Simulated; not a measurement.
# Be4Ge3Pt: single-point calculation

The run: single-point calculation of Be4Ge3Pt (8 atoms in the cell). Method and program: DFT, revPBE, plane waves, PAW, no spin polarisation.

The structure was made by swapping elements on the sites of another compound; it need not be a known phase. Figures and captions count atoms from 1; the log counts them from 0 in places.

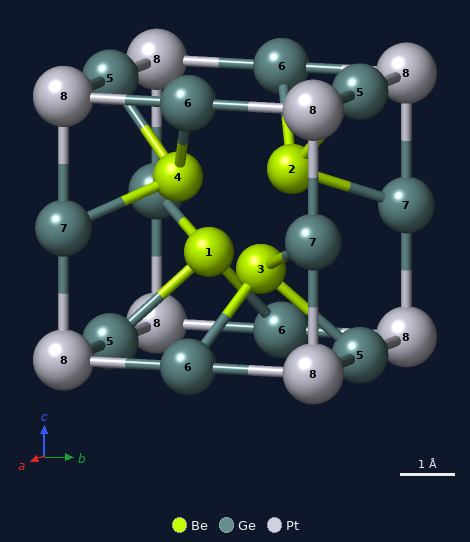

Fig. 1: The structure (ball-and-stick view of the cell of the calculation, seen slightly off an axis; atoms are numbered from 1 in the order of the input). An atom can appear more than once, as a periodic image.

### The input
```yaml
crystal:
  lattice:
    - [4.9926981168, 0.0, 0.0]
    - [0.0, 4.9926981168, 0.0]
    - [0.0, 0.0, 4.9926981168]
  atoms:
    - { symbol: Be, position: [0.333819243, 0.333819243, 0.333819243] }
    - { symbol: Be, position: [0.333819243, 0.666180757, 0.666180757] }
    - { symbol: Be, position: [0.666180757, 0.666180757, 0.333819243] }
    - { symbol: Be, position: [0.666180757, 0.333819243, 0.666180757] }
    - { symbol: Ge, position: [0.5, 0.0, 0.0] }
    - { symbol: Ge, position: [0.0, 0.5, 0.0] }
    - { symbol: Ge, position: [0.0, 0.0, 0.5] }
    - { symbol: Pt, position: [0.0, 0.0, 0.0] }
basis:
  precision: f64
kpoints:
  mp_grid: { grid: [8, 8, 8] }
hamiltonian:
  xc: revpbe
scf:
  occupations: { method: fermi_dirac, width: 0.025 }
  eigensolver: { kind: davidson }
output:
  forces: true
  eigenvalues: true
  stress: true
```

Run on 1 thread of Arm Neoverse V2, 24 GiB of memory available, shared host.

Run as:
```bash
dft run input.yaml --threads 1 --pin off --max-ram 2560MiB --backend cpu --events-out ev --progress --plain --runs-dir out
```

### Output
```
Engine: dft, aarch64-unknown-linux-gnu
Pseudopotentials: kind: paw
Pseudopotential: Be, paw, valence charge 2, recommended cutoff 420 eV (normal), Be.paw
Pseudopotential: Ge, paw, valence charge 14, recommended cutoff 420 eV (normal), Ge.paw
Pseudopotential: Pt, paw, valence charge 18, recommended cutoff 420 eV (normal), Pt.paw
Functional definition: revPBE
  parameter kappa = 1.245
  parameter beta = 0.06672455060314922
  exchange = pbe_x(kappa = kappa, mu = beta*pi^2/3)
  correlation = pbe_c(beta = beta)
Crystal: 8 atoms, lattice volume = 124.453 Å³
Basis set: ecut = 420 eV, 2469 PW (Γ), exchange–correlation on 72×72×72 points (8 copies of the dense FFT grid, shifted against one another)
Bands: 42, of which v1, the nominal top of the filled ones, is band 34 counted from 1 (33 counted from 0)
Symmetry: 24 space group operations
Space group: P-43m (ITA 215), of the structure as read, at distance tolerance 5.0e-5 Å
k-points: 35 of 512 (time reversal used)
Non-local potential: Be, projectors of the file, l = 0: 2, l = 1: 2, l = 2: 1
Non-local potential: Ge, projectors of the file, l = 0: 2, l = 1: 2, l = 2: 3, l = 3: 1
Non-local potential: Pt, projectors of the file, l = 0: 3, l = 1: 2, l = 2: 2, l = 3: 1
PAW form: soft (Blöchl's): semilocal exchange-correlation on the pseudo side does not see the compensation charge
PAW frozen core: Be, regenerated for the run's functional, and the local potential with it (the file was generated under x = pbe(κ = 0.804, μ = 0.2195149727645171), c = pbe(β = 0.06672455060314922))
PAW frozen core: Ge, regenerated for the run's functional, and the local potential with it (the file was generated under x = pbe(κ = 0.804, μ = 0.2195149727645171), c = pbe(β = 0.06672455060314922))
PAW frozen core: Pt, regenerated for the run's functional, and the local potential with it (the file was generated under x = pbe(κ = 0.804, μ = 0.2195149727645171), c = pbe(β = 0.06672455060314922))
PAW one-centre angular grid: Be, 110 points (default); XC on 64 Gauss nodes
PAW one-centre angular grid: Ge, 590 points (default); XC on 64 Gauss nodes
PAW one-centre angular grid: Pt, 590 points (default); XC on 64 Gauss nodes
Initial density: superposition of atomic densities (neutral atoms: chi_scale 0, normalization atom), corrected by the library's trained network
Initial wavefunctions: pseudopotential atomic-orbital guess
Functional: x = revpbe(κ = 1.245, μ = 0.2195149727645171), c = pbe(β = 0.06672455060314922)
SCF iter   1: F=—  HF=-25799.496185 eV  |F-HF|=—  |Δ(HF+E_count)|=         —  Δρ=3.46e-3  dr2=1.38e-2  ethr=1.77e-3  ⟨swp⟩=9.9  Hψ=6488  notcnv=0
preconditioner: auto → Kerker (q_TF=auto, 2.467 Å⁻¹)  [metal: Δε(μ)=0.030 eV  Ē_g=17.067 eV  σ=0.025 eV  W_gap=0.29  n_scr=26 (ndim 8)  ℏωp=25.8 eV  f_vac=0.000  D(μ)=4.53/eV (n_scr^D=32)]
SCF iter   2: F=—  HF=-25799.494000 eV  |F-HF|=—  |Δ(HF+E_count)|=   2.19e-3  Δρ=1.71e-3  dr2=3.07e-3  ethr=2.03e-5  ⟨swp⟩=5.4  Hψ=3715  notcnv=0  defer=39
SCF iter   3: F=—  HF=-25799.493567 eV  |F-HF|=—  |Δ(HF+E_count)|=   4.33e-4  Δρ=8.38e-4  dr2=9.73e-4  ethr=4.52e-6  ⟨swp⟩=2.7  Hψ=2749  notcnv=0  defer=17
iter 4 solved again at ethr=6.52e-8 eV; its pass at ethr=1.43e-6 eV (dr2=4.43e-5 eV) is discarded
SCF iter   4: F=—  HF=-25799.493373 eV  |F-HF|=—  |Δ(HF+E_count)|=   1.94e-4  Δρ=2.31e-4  dr2=4.48e-5  ethr=6.52e-8  ⟨swp⟩=2.5  Hψ=6398  notcnv=0  defer=4
SCF iter   5: F=—  HF=-25799.493329 eV  |F-HF|=—  |Δ(HF+E_count)|=   4.47e-5  Δρ=1.21e-4  dr2=2.02e-5  ethr=6.52e-8  ⟨swp⟩=3.1  Hψ=3467  notcnv=0  defer=3
SCF iter   6: F=—  HF=-25799.493029 eV  |F-HF|=—  |Δ(HF+E_count)|=   3.00e-4  Δρ=3.98e-5  dr2=2.10e-6  ethr=2.97e-8  ⟨swp⟩=3.1  Hψ=2939  notcnv=0  defer=3
SCF iter   7: F=—  HF=-25799.493028 eV  |F-HF|=—  |Δ(HF+E_count)|=   4.86e-7  Δρ=1.04e-5  dr2=1.45e-7  ethr=3.09e-9  ⟨swp⟩=3.1  Hψ=3542  notcnv=0  defer=2
SCF iter   8: F=-25799.493028 eV  HF=-25799.493028 eV  |F-HF|=7.39e-9  |Δ(HF+E_count)|=   1.06e-8  Δρ=2.60e-6  dr2=1.07e-8  ethr=2.13e-10  ⟨swp⟩=3.1  Hψ=3315  notcnv=0  defer=2
the search or the solves at the SCF's close seem to have found levels that the self-consistency loop had missed (the run counts 1). By its estimate they hold under 1e-12 electrons; where the run keeps them, the occupations were computed again with them
SCF 1 converged in 8 iterations: F = -25799.493028 eV  dr2 = 1.07e-8
  Residual-converged pass: ⟨swp⟩=3.0  Hψ=2926  notcnv=0  max |occ|·‖R‖ = 6.5e-6 eV (tolerance 6.7e-6 eV)  dr2=1.07e-8  dr2_onsite=1.55e-9  max |Δocc| = 2.1e-9
  greatest PAW one-centre occupation: 1.000 electrons in one spin orbital (limit 2), on the Pt atom at site 7 (counted from 0), in its partial waves of l = 0
SCF converged after 8 iterations
Free energy (F): -25799.493028 eV
Harris-Foulkes:  -25799.493028 eV  (|F-HF|=7.39e-9)
Internal energy: -25799.484166 eV  (E = F + TS)
E sigma→0 (E₀):  -25799.488597 eV
Entropy (-TS):   -0.008863 eV (-1.108 meV/atom)
Fermi energy:    9.248222 eV
--- Per-component energies (eV) ---
  E_band       = -746.914257
  E_kinetic    = 1042.462243
  E_local      = -11186.220053  (includes V_loc(G=0)·N_el)
  E_nonlocal   = 1468.150757
  E_hartree    = 4861.361682
  E_xc         = -562.360177
  E_vxc        = -572.072135  (∫ρ·V_xc dr)
  E_paw        = -15772.042668  (= ΣΔE_a)
  E_vpaw       = -1221.970421  (= ΣTr[D̂ρ^β])
  E_aug_tail   = 0.001020  (compensation charges beyond the density's cutoff)
  E_ewald      = -5650.394622
  E_core_change = -0.442347  (= ΣΔE_core)
  E_smearing   = -0.008863  (= −TS)
  E_closure    = -0.000000  (closes the sum)
  Σ components = -25799.493028   (vs F -25799.493028, Δ=0.00e0)
--- Forces (eV/Å), atoms counted from 1 ---
  atom   1  Be    -0.00349081    -0.00349081    -0.00349081
  atom   2  Be    -0.00349081     0.00349081     0.00349081
  atom   3  Be     0.00349081     0.00349081    -0.00349081
  atom   4  Be     0.00349081    -0.00349081     0.00349081
  atom   5  Ge     0.00000000     0.00000000     0.00000000
  atom   6  Ge    -0.00000000     0.00000000    -0.00000000
  atom   7  Ge    -0.00000000    -0.00000000     0.00000000
  atom   8  Pt    -0.00000000     0.00000000     0.00000000
  max |Σ_I F_I| component: 1.67e-16 eV/Å
--- Stress (GPa, compression-positive) ---
        1.529797       0.000000      -0.000000
        0.000000       1.529797       0.000000
        0.000000       0.000000       1.529797
  P = ⅓ Tr σ = 1.5298 GPa (15.298 kbar)
--- Band table (eV; the first three rows and the last of 35) ---
  k-point 0: bands = ["-89.3031", "-43.6172", "-43.6172", "-43.6172", "-15.1568", "-15.1441", "-15.1441", "-15.1203", "-15.1203", "-15.1203", "-15.0910", "-15.0910", "-15.0910", "-15.0829", "-15.0829", "-15.0829", "-15.0792", "-15.0792", "-15.0622", "-2.2142", "0.8142", "0.8142", "4.6367", "4.7536", "4.7536", "4.7536", "5.7697", "5.7697", "5.7697", "7.5206", "7.5206", "8.9637", "8.9637", "8.9637", "9.5291", "9.5291", "9.5291", "11.2711", "11.6907", "11.6907", "12.7638", "12.7638"]
  k-point 1: bands = ["-89.3031", "-43.6173", "-43.6172", "-43.6172", "-15.1556", "-15.1440", "-15.1425", "-15.1202", "-15.1188", "-15.1188", "-15.0911", "-15.0911", "-15.0911", "-15.0842", "-15.0842", "-15.0829", "-15.0791", "-15.0786", "-15.0628", "-2.1348", "0.7447", "0.8334", "4.1464", "4.7257", "4.7257", "5.1005", "5.7817", "5.8088", "5.8088", "7.4854", "7.6723", "8.6379", "8.9072", "8.9072", "9.0114", "9.5484", "9.5484", "11.5470", "12.1893", "12.2815", "12.6975", "12.7207"]
  k-point 2: bands = ["-89.3031", "-43.6177", "-43.6172", "-43.6172", "-15.1538", "-15.1440", "-15.1379", "-15.1199", "-15.1146", "-15.1146", "-15.0914", "-15.0913", "-15.0913", "-15.0877", "-15.0877", "-15.0829", "-15.0790", "-15.0769", "-15.0643", "-1.9114", "0.5121", "0.8809", "3.7964", "4.6617", "4.6617", "5.1690", "5.6616", "5.9091", "5.9091", "7.3439", "7.9683", "8.1693", "8.5671", "8.6836", "8.6836", "9.7293", "9.7293", "11.8712", "12.3349", "12.4856", "12.4856", "13.0487"]
  k-point 34: bands = ["-89.3030", "-43.6182", "-43.6182", "-43.6182", "-15.1306", "-15.1306", "-15.1306", "-15.1025", "-15.1025", "-15.1025", "-15.1001", "-15.1001", "-15.1001", "-15.0998", "-15.0882", "-15.0882", "-15.0686", "-15.0686", "-15.0686", "0.7027", "0.7027", "0.7027", "2.3309", "3.3915", "3.3915", "3.3915", "4.2340", "4.2340", "4.3474", "7.1445", "7.1445", "7.1445", "11.3771", "11.3771", "11.3771", "12.5050", "13.1378", "13.1378", "13.3495", "13.3495", "13.3495", "15.7099"]
```

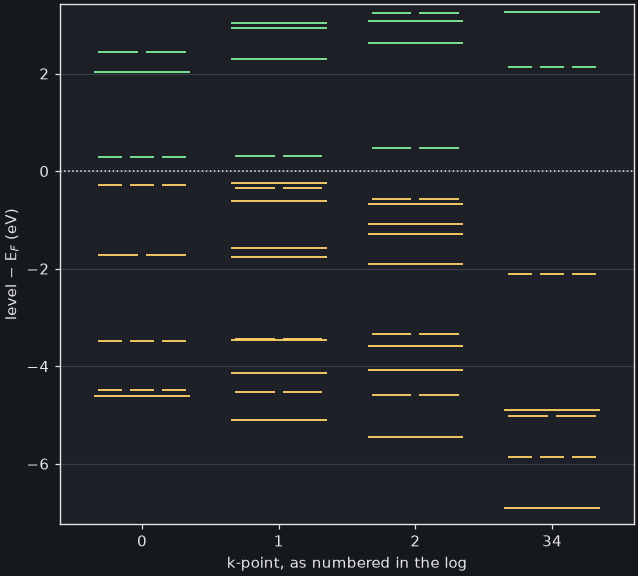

Fig. 2: Kohn–Sham levels near the Fermi level (dotted) at the few k-points that the log prints; levels within 0.02 eV of each other stand side by side. The system is metallic on the full mesh.

### Summary

| quantity | value |
| --- | --- |
| outcome | converged |
| space group (tolerance 0.01 Å) | P-43m (215) |
| electrons treated | 68 |
| free energy | −25799.4930 eV |
| Fermi energy | 9.248 eV |
| gap on the k-point mesh | none (metallic) |
| pressure | 1.53 GPa |
| largest force (length of the vector) | 0.006 eV/Å |
| wall time | 26 s |
| peak memory | 0.39 GiB |

### Notes

Settings chosen away from the usual ones: scf.eigensolver.kind set to davidson; basis.precision set to f64; scf.occupations.method set to fermi_dirac (from gaussian); scf.occupations.width set to 0.025 (from 0.1); hamiltonian.xc set to revpbe (from pbe); basis.ecutwfc removed. Spin–orbit coupling is left out, which matters for Pt.
